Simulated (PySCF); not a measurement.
**Run report: C₅H₁₀Cl₂, NMR shielding calculation**

- system: C₅H₁₀Cl₂
- method: GIAO PBE0/pcSseg-1 NMR shielding, non-relativistic, gas phase (PySCF 2.14.0)

The geometry comes from this level: GFN2-xTB. Figures and captions count atoms from 1; the log counts them from 0 in places.

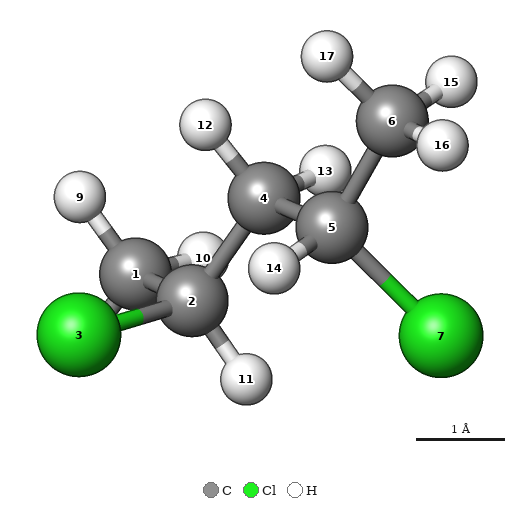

**Figure 1.** The structure as given in the input (ball-and-stick view, seen at a tilt; atoms are numbered from 1 in the order of the input).

**The input**
```
{"job": {"xc": "PBE0", "basis": "pcSseg-1", "kind": "nmr", "pop": true}, "charge": 0, "multiplicity": 1}
C      2.456864    -0.281546     0.528728
C      1.298531    -0.239739    -0.450916
Cl     1.639394     1.015767    -1.692228
C     -0.026011     0.085717     0.229005
C     -1.224149    -0.011669    -0.707725
C     -2.509776     0.458778    -0.053062
Cl    -1.429270    -1.724592    -1.214302
H      3.390015    -0.478564     0.007125
H      2.546746     0.666387     1.054446
H      2.291376    -1.073600     1.256002
H      1.221496    -1.181980    -0.998981
H      0.017294     1.100934     0.630158
H     -0.165624    -0.606469     1.062573
H     -1.032058     0.546258    -1.627404
H     -2.711664    -0.115751     0.848048
H     -3.348781     0.341860    -0.734098
H     -2.421382     1.510238     0.211803
```

The first line tells a small driver script what to run in PySCF; the rest is the geometry in Å.

Command:
```bash
OMP_NUM_THREADS=1 python <driver script> task.json out
```

**Log**
```
coarse grid: 14880 points
cycle   1  E = -1116.2786948539  dE =  5.726e-01  |g| = 4.013e-01  |ddm| = 3.496e+00
cycle   2  E = -1116.2795345256  dE = -8.397e-04  |g| = 4.280e-01  |ddm| = 7.760e-01
cycle   3  E = -1116.3216085351  dE = -4.207e-02  |g| = 5.249e-02  |ddm| = 3.747e-01
cycle   4  E = -1116.3221335137  dE = -5.250e-04  |g| = 2.636e-02  |ddm| = 7.282e-02
cycle   5  E = -1116.3223035011  dE = -1.700e-04  |g| = 4.874e-03  |ddm| = 2.925e-02
cycle   6  E = -1116.3223096027  dE = -6.102e-06  |g| = 1.445e-03  |ddm| = 7.778e-03
final grid: 133256 points
cycle   7  E = -1116.3630262983  dE = -4.693e-05  |g| = 9.293e-03  |ddm| = 2.883e-02
cycle   8  E = -1116.3630165772  dE =  9.721e-06  |g| = 1.088e-02  |ddm| = 1.702e-02
cycle   9  E = -1116.3630468781  dE = -3.030e-05  |g| = 1.421e-03  |ddm| = 1.056e-02
cycle  10  E = -1116.3630472946  dE = -4.164e-07  |g| = 2.834e-04  |ddm| = 1.705e-03
cycle  11  E = -1116.3630473129  dE = -1.830e-08  |g| = 5.745e-05  |ddm| = 2.410e-04
cycle  12  E = -1116.3630473136  dE = -7.512e-10  |g| = 1.364e-05  |ddm| = 7.782e-05
```

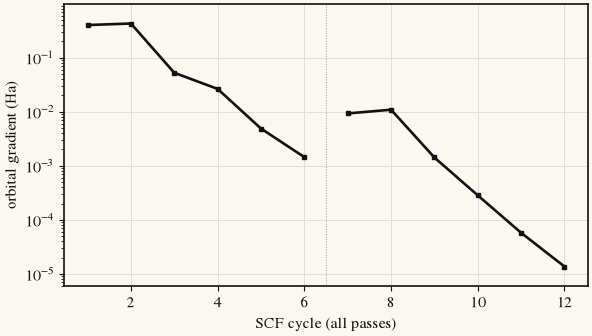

**Figure 2.** Convergence of the self-consistent field: orbital gradient against the SCF cycle. The dotted line marks the change from a coarse to the final integration grid. The first 6 cycles use a coarse grid, the final grid takes over at cycle 7, and the field converges after 12 cycles in all.

```
converged SCF energy = -1116.3630473136

GIAO shielding tensors (ppm)
atom      isotropic    diamagn.    paramagn.     s11        s22        s33       span
  0 C      158.931     245.896     -86.966    136.537    153.873    186.382     49.845
  1 C      125.674     246.069    -120.395     93.658    123.924    159.439     65.781
  2 Cl     786.086    1147.764    -361.678    626.134    671.318   1060.804    434.670
  3 C      131.260     249.128    -117.869    118.452    123.607    151.720     33.269
  4 C      125.711     246.136    -120.426     93.714    123.957    159.461     65.748
  5 C      158.951     245.877     -86.926    136.538    153.916    186.398     49.860
  6 Cl     786.198    1147.795    -361.597    626.271    671.477   1060.847    434.576
  7 H       29.897      28.099       1.798     25.191     27.733     36.767     11.576
  8 H       30.264      29.195       1.069     26.875     28.299     35.619      8.744
  9 H       30.458      29.063       1.395     25.453     28.117     37.803     12.351
 10 H       27.332      30.454      -3.122     23.561     26.822     31.614      8.053
 11 H       30.080      32.489      -2.409     25.655     30.950     33.634      7.979
 12 H       30.079      32.475      -2.397     25.656     30.948     33.632      7.976
 13 H       27.334      30.476      -3.142     23.559     26.822     31.621      8.062
 14 H       30.267      29.183       1.084     26.878     28.300     35.623      8.745
 15 H       29.901      28.080       1.821     25.195     27.735     36.772     11.578
 16 H       30.460      29.019       1.441     25.454     28.120     37.806     12.351
```

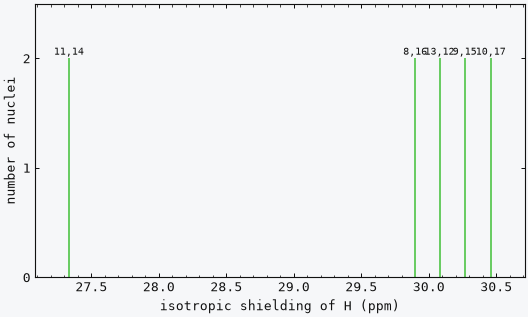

**Figure 3.** Isotropic shieldings of the hydrogen nuclei in this fixed geometry, labelled by atom number; shielding grows to the right, so chemical shift grows to the left. The least shielded is H11 (27.3 ppm), the most shielded H17 (30.5 ppm).

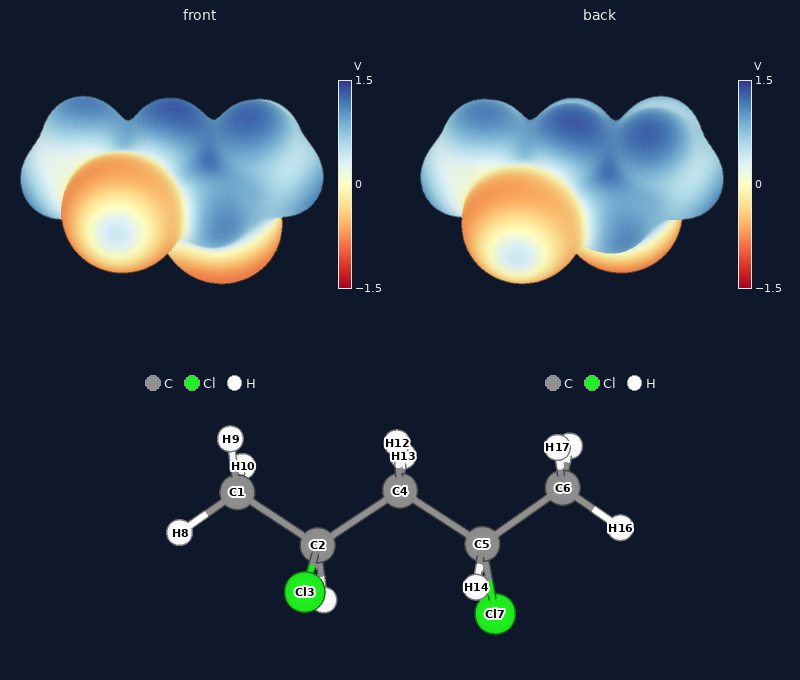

**Figure 4.** The electrostatic potential painted on the density surface at 0.004 e/bohr³, seen face on and from behind; red is negative and blue positive. The bare structure is drawn below in the same view. Its dipole moment is 2.34 D.

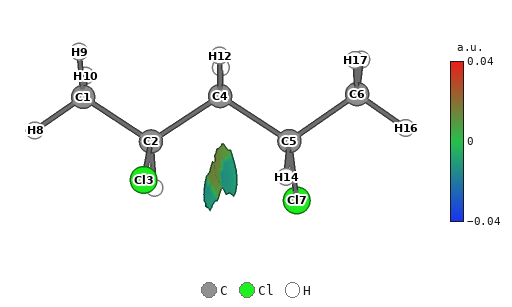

**Figure 5.** Non-covalent interaction (NCI) plot: the surface where the reduced density gradient is 0.5, for densities under 0.05 a.u., coloured by sign(λ₂)ρ; seen face on.

**Key numbers**

- outcome: converged
- total energy: −1116.363047 hartree
- HOMO: −8.31 eV
- LUMO: 0.91 eV
- dipole moment: 2.34 D
- isotropic shielding, C: 125.7 to 159.0 ppm
- isotropic shielding, Cl: 786.1 to 786.2 ppm
- isotropic shielding, H: 27.3 to 30.5 ppm
- hardware: 1 CPU thread, shared host
- wall time: 32 s
- peak memory: 1 GiB

Hardware used: one thread of Arm Neoverse V1. The machine was shared with other jobs.
